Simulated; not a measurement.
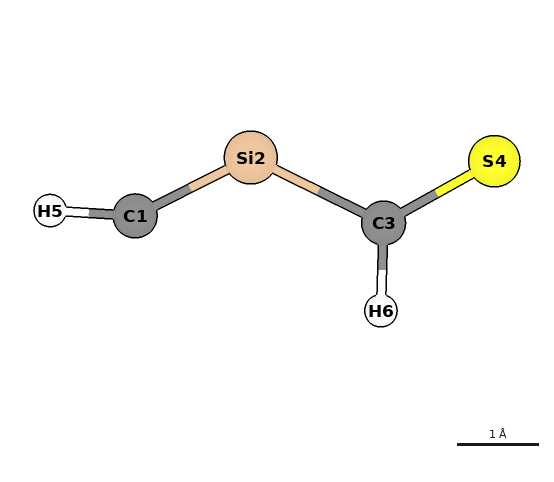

Numbered structure. The geometry was computed by an optimisation with PBE0-D4/def2-TZVP. No frequency run is at hand to confirm it as a minimum.

Give the bond lengths.

| bond | length (Å) |
| --- | --- |
| C1–Si2 | 1.641 |
| C1–H5 | 1.079 |
| Si2–C3 | 1.864 |
| C3–S4 | 1.609 |
| C3–H6 | 1.092 |

Run time: the PBE0-D4/def2-TZVP run behind this (6 atoms in its input) took 26 s of wall time on 2 threads of Arm Neoverse V2. The host was shared, so the time is rough. The program was a development build.
